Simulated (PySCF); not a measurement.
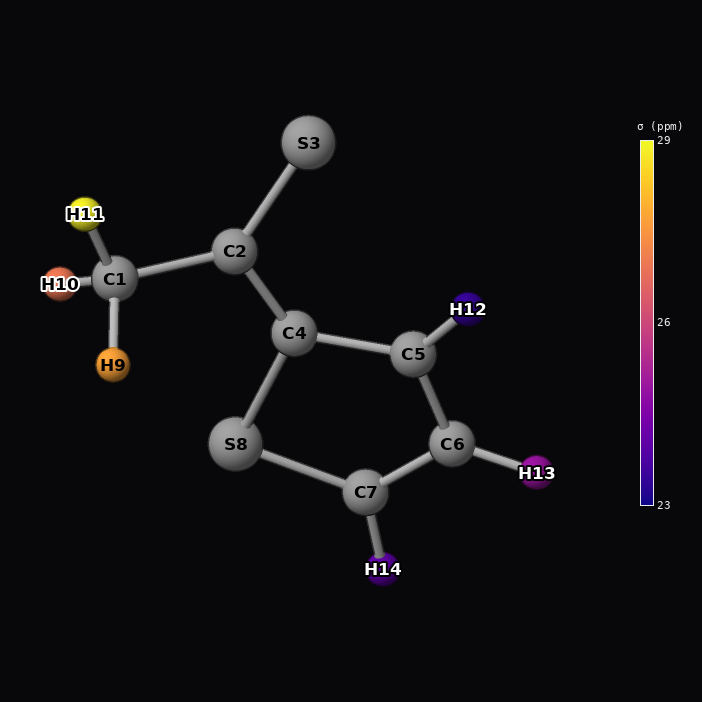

Atoms are coloured by their isotropic NMR shieldings (H only, the others grey). Geometry: a frame of a GFN2-xTB molecular-dynamics simulation, not a minimum. Method: GIAO PBE0/pcSseg-1 NMR shielding, non-relativistic, gas phase (PySCF 2.14.0).

List the isotropic NMR shieldings of the H atoms.

```json
{"atom": "H9", "σ (ppm)": "27.73"}
{"atom": "H10", "σ (ppm)": "26.98"}
{"atom": "H11", "σ (ppm)": "28.84"}
{"atom": "H12", "σ (ppm)": "23.45"}
{"atom": "H13", "σ (ppm)": "24.96"}
{"atom": "H14", "σ (ppm)": "24.05"}
```

Run time: the PBE0/pcSseg-1 NMR shielding run behind this (14 atoms in its input) took 62 s of wall time on one thread (processor not recorded).
